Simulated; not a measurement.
# Barriers and T(E) in SiC/ZrN

Wanted: barrier heights, local density of states and T(E) for SiC/ZrN. The semiconductor is SiC zinc blende(111), undoped, with its far face capped by hydrogen, and the metal is ZrN rock salt(111), in direct contact. After relaxation the nearest pair at the metal is N–Si at 1.75 Å, along the normal. The common net has a side of 3.097 Å, which strains the semiconductor by +0.0 % and the metal by -4.8 %, against typed lattice constants near PBE's. The first steps treat the bulk crystals alone.

Calculated with an electronic-structure code; PBE DFT, plane waves, PAW files, in the first sound run; inputs show where later runs differ.

## Step 1: The starting structure

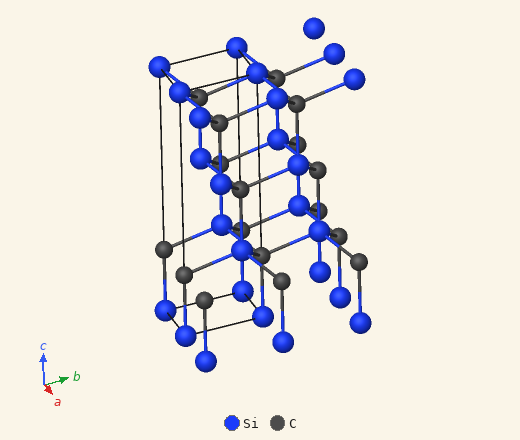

The cell as given, slightly off an axis (silicon blue, carbon dark grey). 2×2×1 cells are drawn. Bonds to atoms that aren't drawn are left out. Some periodic images of atoms are drawn too.

## Step 2: The strained electrode, electrode SiC zinc blende(111)

The electrode is held to the junction's net and relaxed along the normal; its spacing is used for the ideal lead layers.

Input file input.yaml:

```yaml
crystal:
  lattice:
    - [3.097, 0.0, 0.0]
    - [-1.5485, 2.6820806755, 0.0]
    - [0.0, 0.0, 7.5866014998]
  atoms:
    - { symbol: Si, position: [0.0, 0.0, 0.0] }
    - { symbol: C, position: [0.0, 0.0, 0.25] }
    - { symbol: Si, position: [0.3333333333, 0.6666666667, 0.3333333333] }
    - { symbol: C, position: [0.3333333333, 0.6666666667, 0.5833333333] }
    - { symbol: Si, position: [0.6666666667, 0.3333333333, 0.6666666667] }
    - { symbol: C, position: [0.6666666667, 0.3333333333, 0.9166666667] }
kpoints:
  mp_grid: { grid: [12, 12, 4] }
scf:
  occupations: { method: fermi_dirac, width: 0.1 }
  max_iter: 150
hamiltonian:
  xc: pbe
relax:
  f_tol: 0.01
  max_steps: 40
  cell: { fix: [a, b, angles] }
```

The run is started by

```sh
$ dft run input.yaml --threads 4 --pin off --max-ram 12288MiB --backend cpu --events-out ev --progress --plain --runs-dir out
```

Numbers of over 12 decimals in the logs are rounded to 6 here.

The program printed:

```text
Engine: dft, aarch64-unknown-linux-gnu
Pseudopotentials: kind: paw
Pseudopotential: Si, paw, valence charge 4, recommended cutoff 420 eV (normal), Si.paw
Pseudopotential: C, paw, valence charge 4, recommended cutoff 420 eV (normal), C.paw
Functional definition: PBE
  parameter kappa = 0.804
  parameter beta = 0.066725
  exchange = pbe_x(kappa = kappa, mu = beta*pi^2/3)
  correlation = pbe_c(beta = beta)
Crystal: 6 atoms, lattice volume = 63.017 Å³
Basis set: ecut = 420 eV, 1225 PW (Γ), exchange–correlation on 48×48×108 points (8 copies of the dense FFT grid, shifted against one another)
Bands: 18, of which v1, the nominal top of the filled ones, is band 12 counted from 1 (11 counted from 0)
Symmetry: 18 space group operations
Space group: R3m (ITA 160), of the structure as read, at distance tolerance 4.0e-5 Å
k-points: 69 of 576 (time reversal used)
Non-local potential: Si, projectors of the file, l = 0: 2, l = 1: 2, l = 2: 2
Non-local potential: C, projectors of the file, l = 0: 2, l = 1: 2, l = 2: 1
PAW form: soft (Blöchl's): semilocal exchange-correlation on the pseudo side does not see the compensation charge
PAW one-centre angular grid: Si, 110 points (default); XC on 64 Gauss nodes
PAW one-centre angular grid: C, 110 points (default); XC on 64 Gauss nodes
Initial density: superposition of atomic densities (neutral atoms: chi_scale 0, normalization atom), corrected by the library's trained network
Initial wavefunctions: pseudopotential atomic-orbital guess
Functional: x = pbe(κ = 0.804, μ = 0.219515), c = pbe(β = 0.066725)
SCF iter   1: F=—  HF=-2661.480583 eV  |F-HF|=—  |Δ(HF+E_count)|=         —  Δρ=2.38e-3  dr2=3.80e-3  ethr=1.77e-3  ⟨swp⟩=5.7  Hψ=7146  notcnv=0
preconditioner: auto → none  [insulator: Δε(μ)=1.348 eV  Ē_g=11.854 eV  σ=0.100 eV  W_gap=1.00  n_scr=4 (ndim 8)  ℏωp=22.9 eV  f_vac=0.000  D(μ)=0.00/eV (n_scr^D=0)  ε∞_Penn≈4.7]
SCF iter   2: F=—  HF=-2661.480514 eV  |F-HF|=—  |Δ(HF+E_count)|=   6.86e-5  Δρ=5.54e-4  dr2=5.85e-5  ethr=1.58e-5  ⟨swp⟩=2.3  Hψ=2590  notcnv=0
SCF iter   3: F=—  HF=-2661.480679 eV  |F-HF|=—  |Δ(HF+E_count)|=   1.65e-4  Δρ=2.58e-4  dr2=1.20e-5  ethr=2.44e-7  ⟨swp⟩=2.8  Hψ=1980  notcnv=0
iter 4 did not close the SCF: its close was put off for the readings that it lacked (scf_convergence_deferred on its scf_iter line)
SCF iter   4: F=-2661.480725 eV  HF=-2661.480725 eV  |F-HF|=1.88e-7  |Δ(HF+E_count)|=   4.61e-5  Δρ=1.36e-5  dr2=5.17e-8  ethr=5.01e-8  ⟨swp⟩=2.0  Hψ=1946  notcnv=0
iter 5 did not close the SCF: its close was put off for the readings that it lacked (scf_convergence_deferred on its scf_iter line)
SCF iter   5: F=-2661.480725 eV  HF=-2661.480725 eV  |F-HF|=7.41e-10  |Δ(HF+E_count)|=   2.12e-7  Δρ=1.49e-6  dr2=9.24e-10  ethr=2.16e-10  ⟨swp⟩=2.0  Hψ=1968  notcnv=0
SCF iter   6: F=-2661.480725 eV  HF=-2661.480725 eV  |F-HF|=3.09e-11  |Δ(HF+E_count)|=  8.72e-10  Δρ=2.40e-7  dr2=2.16e-11  ethr=3.85e-12  ⟨swp⟩=1.4  Hψ=3467  notcnv=0
SCF 1 converged in 6 iterations: F = -2661.480725 eV  dr2 = 2.16e-11
  greatest PAW one-centre occupation: 0.643 electrons in one spin orbital (limit 2), on the C atom at site 5 (counted from 0), in its partial waves of l = 0
relax step   1: F+E_penalty+E_count = -2661.48072521 eV  Δ(F+E_penalty+E_count) = +0.000e0 eV  max|allowed force component| = 6.019e-4 eV/Å  Δτ_max = 0.0000 Å  P = -0.028 GPa  Ω = 63.017 Å³  fix = [a, b, alpha, beta, gamma]  reactions: a -0.015, b -0.015 GPa  (6 SCF iters, dr2 threshold 1.00e-7 eV, accepted)
Crystal: 6 atoms, lattice volume = 63.013 Å³
Initial density: handed on by an earlier stage of this run
Initial wavefunctions: those handed on with the density
iter 1 solved again at ethr=1.37e-9 eV; its pass at ethr=3.10e-3 eV (dr2=3.29e-7 eV) is discarded
SCF iter   1: F=—  HF=-2661.480711 eV  |F-HF|=—  |Δ(HF+E_count)|=         —  Δρ=2.20e-5  dr2=3.34e-7  ethr=1.37e-9  ⟨swp⟩=2.7  Hψ=6870  notcnv=0
preconditioner: auto → none  [insulator: Δε(μ)=1.373 eV  Ē_g=11.864 eV  σ=0.100 eV  W_gap=1.00  n_scr=4 (ndim 8)  ℏωp=22.9 eV  f_vac=0.000  D(μ)=0.00/eV (n_scr^D=0)  ε∞_Penn≈4.7]
SCF iter   2: F=—  HF=-2661.480735 eV  |F-HF|=—  |Δ(HF+E_count)|=   2.39e-5  Δρ=5.92e-6  dr2=1.72e-8  ethr=1.37e-9  ⟨swp⟩=2.0  Hψ=2070  notcnv=0
iter 3 did not close the SCF: its close was put off for the readings that it lacked (scf_convergence_deferred on its scf_iter line)
SCF iter   3: F=-2661.480735 eV  HF=-2661.480735 eV  |F-HF|=8.64e-11  |Δ(HF+E_count)|=   4.45e-9  Δρ=1.91e-6  dr2=1.30e-9  ethr=7.19e-11  ⟨swp⟩=2.1  Hψ=2054  notcnv=0
iter 4 did not close the SCF: its close was put off for the readings that it lacked (scf_convergence_deferred on its scf_iter line)
SCF iter   4: F=-2661.480735 eV  HF=-2661.480735 eV  |F-HF|=1.64e-11  |Δ(HF+E_count)|=  2.50e-11  Δρ=3.09e-7  dr2=2.37e-11  ethr=5.40e-12  ⟨swp⟩=2.0  Hψ=2072  notcnv=0
iter 5 did not close the SCF: its close was put off for the readings that it lacked (scf_convergence_deferred on its scf_iter line)
SCF iter   5: F=-2661.480735 eV  HF=-2661.480735 eV  |F-HF|=9.09e-13  |Δ(HF+E_count)|=  1.86e-11  Δρ=2.91e-8  dr2=3.26e-13  ethr=1.00e-12  ⟨swp⟩=1.0  Hψ=1242  notcnv=0
iter 6 did not close the SCF: its close was put off for the readings that it lacked (scf_convergence_deferred on its scf_iter line)
SCF iter   6: F=-2661.480735 eV  HF=-2661.480735 eV  |F-HF|=4.55e-13  |Δ(HF+E_count)|=  4.55e-13  Δρ=5.73e-9  dr2=1.10e-14  ethr=1.00e-12  ⟨swp⟩=1.0  Hψ=1242  notcnv=0
SCF iter   7: F=-2661.480735 eV  HF=-2661.480735 eV  |F-HF|=0.00e0  |Δ(HF+E_count)|=  1.36e-12  Δρ=1.24e-9  dr2=7.56e-16  ethr=1.00e-12  ⟨swp⟩=1.0  Hψ=2760  notcnv=0
SCF 2 converged in 7 iterations: F = -2661.480735 eV  dr2 = 7.56e-16
relax step   2: F+E_penalty+E_count = -2661.48073472 eV  Δ(F+E_penalty+E_count) = -9.504e-6 eV  max|allowed force component| = 1.022e-3 eV/Å  Δτ_max = 0.0000 Å  P = -0.011 GPa  Ω = 63.013 Å³  energy of the carried Pulay correction = +8.637e-6 eV  fix = [a, b, alpha, beta, gamma]  reactions: a -0.010, b -0.010 GPa  (7 SCF iters, dr2 threshold 7.10e-9 eV, accepted)
Initial wavefunctions: pseudopotential atomic-orbital guess (no wavefunctions were taken with the density)
iter 1 solved again at ethr=7.88e-8 eV; its pass at ethr=3.10e-3 eV (dr2=1.89e-5 eV) is discarded
SCF iter   1: F=—  HF=-2661.480711 eV  |F-HF|=—  |Δ(HF+E_count)|=         —  Δρ=4.10e-6  dr2=4.73e-9  ethr=7.88e-8  ⟨swp⟩=3.0  Hψ=10492  notcnv=0
eigensolver tolerance schedule: the retry pair's looser diagonalisation over-reported the residual by 3996.91 of it (diagonalisation noise at 0.11 of the residual, at the tolerance the schedule requests for it); recorded, not acted on — ethr = c·dr2/N_el stays at c = 1.0e-1
SCF iter   2: F=—  HF=-2661.480735 eV  |F-HF|=—  |Δ(HF+E_count)|=   2.40e-5  Δρ=2.24e-6  dr2=1.79e-9  ethr=1.97e-11  ⟨swp⟩=3.0  Hψ=2815  notcnv=0
SCF iter   3: F=—  HF=-2661.480735 eV  |F-HF|=—  |Δ(HF+E_count)|=  2.13e-10  Δρ=1.44e-6  dr2=6.54e-10  ethr=7.44e-12  ⟨swp⟩=1.0  Hψ=1242  notcnv=0
SCF iter   4: F=—  HF=-2661.480735 eV  |F-HF|=—  |Δ(HF+E_count)|=  4.27e-11  Δρ=9.20e-7  dr2=2.44e-10  ethr=2.73e-12  ⟨swp⟩=1.0  Hψ=1242  notcnv=0
SCF iter   5: F=—  HF=-2661.480735 eV  |F-HF|=—  |Δ(HF+E_count)|=  1.82e-12  Δρ=7.00e-7  dr2=1.37e-10  ethr=1.02e-12  ⟨swp⟩=1.0  Hψ=1242  notcnv=0
SCF iter   6: F=—  HF=-2661.480735 eV  |F-HF|=—  |Δ(HF+E_count)|=  9.09e-13  Δρ=5.39e-7  dr2=8.16e-11  ethr=1.00e-12  ⟨swp⟩=1.0  Hψ=1242  notcnv=0
iter 7 did not close the SCF: its close was put off for the readings that it lacked (scf_convergence_deferred on its scf_iter line)
SCF iter   7: F=-2661.480735 eV  HF=-2661.480735 eV  |F-HF|=1.82e-12  |Δ(HF+E_count)|=  9.09e-13  Δρ=2.86e-7  dr2=2.31e-11  ethr=1.00e-12  ⟨swp⟩=1.0  Hψ=1242  notcnv=0
iter 8 did not close the SCF: its close was put off for the readings that it lacked (scf_convergence_deferred on its scf_iter line)
SCF iter   8: F=-2661.480735 eV  HF=-2661.480735 eV  |F-HF|=4.55e-13  |Δ(HF+E_count)|=  9.09e-13  Δρ=1.04e-7  dr2=3.04e-12  ethr=1.00e-12  ⟨swp⟩=1.0  Hψ=1242  notcnv=0
iter 9 did not close the SCF: its close was put off for the readings that it lacked (scf_convergence_deferred on its scf_iter line)
SCF iter   9: F=-2661.480735 eV  HF=-2661.480735 eV  |F-HF|=4.55e-13  |Δ(HF+E_count)|=  9.09e-13  Δρ=3.64e-8  dr2=3.63e-13  ethr=1.00e-12  ⟨swp⟩=1.0  Hψ=1242  notcnv=0
iter 10 did not close the SCF: its close was put off for the readings that it lacked (scf_convergence_deferred on its scf_iter line)
SCF iter  10: F=-2661.480735 eV  HF=-2661.480735 eV  |F-HF|=1.36e-12  |Δ(HF+E_count)|=  4.55e-13  Δρ=3.81e-10  dr2=8.67e-17  ethr=1.00e-12  ⟨swp⟩=1.0  Hψ=1242  notcnv=0
SCF iter  11: F=-2661.480735 eV  HF=-2661.480735 eV  |F-HF|=9.09e-13  |Δ(HF+E_count)|=  9.09e-13  Δρ=4.02e-10  dr2=8.26e-17  ethr=1.00e-12  ⟨swp⟩=1.0  Hψ=2766  notcnv=0
SCF 3 converged in 11 iterations: F = -2661.480735 eV  dr2 = 8.26e-17
relax step   3: F+E_penalty+E_count = -2661.48073472 eV  Δ(F+E_penalty+E_count) = +2.274e-12 eV  max|allowed force component| = 1.022e-3 eV/Å  Δτ_max = 0.0000 Å  P = -0.012 GPa  Ω = 63.013 Å³  fix = [a, b, alpha, beta, gamma]  reactions: a -0.011, b -0.011 GPa  stress off target by 1.37e-2 GPa on what of the cell is left free  SCF on the basis re-selected at this cell (its energy is not comparable with the rows above)  (11 SCF iters)
basis re-selected at this cell: Δ(F+E_penalty+E_count) = +2.274e-12 eV, ΔP = -0.000 GPa vs the last step (what re-selecting the basis moved, of the pressure what is left beyond the Pulay correction that the steps carried, after the strain that the cell walked since its last selection, with what the two solves' SCF thresholds leave and, on support functions, any second-order correction that the steps lacked; it is no  [...]
SCF converged after 11 iterations
Free energy (F): -2661.480735 eV
Harris-Foulkes:  -2661.480735 eV  (|F-HF|=9.09e-13)
Internal energy: -2661.480680 eV  (E = F + TS)
E sigma→0 (E₀):  -2661.480708 eV
Entropy (-TS):   -0.000054 eV (-0.009 meV/atom)
Fermi energy:    10.071551 eV
--- Per-component energies (eV) ---
  E_band       = 82.509951
  E_kinetic    = 404.742827
  E_local      = -315.956988  (includes V_loc(G=0)·N_el)
  E_nonlocal   = 154.990211
  E_hartree    = 96.611039
  E_xc         = -315.708293
  E_vxc        = -327.066085  (∫ρ·V_xc dr)
  E_paw        = -1836.062422  (= ΣΔE_a)
  E_vpaw       = -27.422126  (= ΣTr[D̂ρ^β])
  E_aug_tail   = 0.000034  (compensation charges beyond the density's cutoff)
  E_ewald      = -850.097088
  E_smearing   = -0.000054  (= −TS)
  E_closure    = 0.000000  (closes the sum)
  Σ components = -2661.480735   (vs F -2661.480735, Δ=0.00e0)
--- Forces (eV/Å), atoms counted from 1 ---
  atom   1  Si    -0.00000000     0.00000000     0.00102225
  atom   2  C      0.00000000    -0.00000000    -0.00102214
  atom   3  Si    -0.00000000     0.00000000     0.00102225
  atom   4  C      0.00000000    -0.00000000    -0.00102214
  atom   5  Si    -0.00000000     0.00000000     0.00102225
  atom   6  C      0.00000000    -0.00000000    -0.00102214
  max |Σ_I F_I| component: 3.54e-7 eV/Å
--- Stress (GPa, compression-positive) ---
       -0.010601       0.000000      -0.000000
        0.000000      -0.010601      -0.000000
       -0.000000      -0.000000      -0.013740
  P = ⅓ Tr σ = -0.0116 GPa (-0.116 kbar)
--- Relaxed structure (2 steps of the walk, 2 accepted, 1 SCFs on fresh bases) ---
  F+E_penalty+E_count = -2661.48073472 eV   max|allowed force component| = 1.022e-3 eV/Å   (the final SCF, on the basis selected at the relaxed cell)
  cell:  # Å, volume = 63.0125 Å³
    - [3.097000, 0, 0]
    - [-1.548500, 2.682081, 0]
    - [0, 0, 7.586017]
  atoms:
    - { symbol: Si, position: [0, 0, -3.873759538431512e-6] }
    - { symbol: C, position: [0, 0, 0.250004] }
    - { symbol: Si, position: [0.333333, 0.666667, 0.333329] }
    - { symbol: C, position: [0.333333, 0.666667, 0.583337] }
    - { symbol: Si, position: [0.666667, 0.333333, 0.666663] }
    - { symbol: C, position: [0.666667, 0.333333, 0.916671] }
```

Run time: 7.2 s. Hardware: 4 threads of Arm Neoverse V1, shared host; peak memory 0.43 GiB; 27 s of CPU time.

Little changed from the start: no atom moved by 0.005 Å and no cell edge by 0.1 %.

Numbers from this step:

```
free energy  : -2661.4807 eV
Fermi energy : 10.07 eV
pressure     : -0.01165 GPa
```

(Continued in part 2 of 6.)

[Logs are printed without paths, hosts, clocks, repeated set-up lines and the standing remarks that a program may print on its own settings, such as how far it seeks lower states.]

[Hosts, paths, dates, database ids (printed as entryN), source tags and the programs' standing remarks are cut or masked in the printed files.]
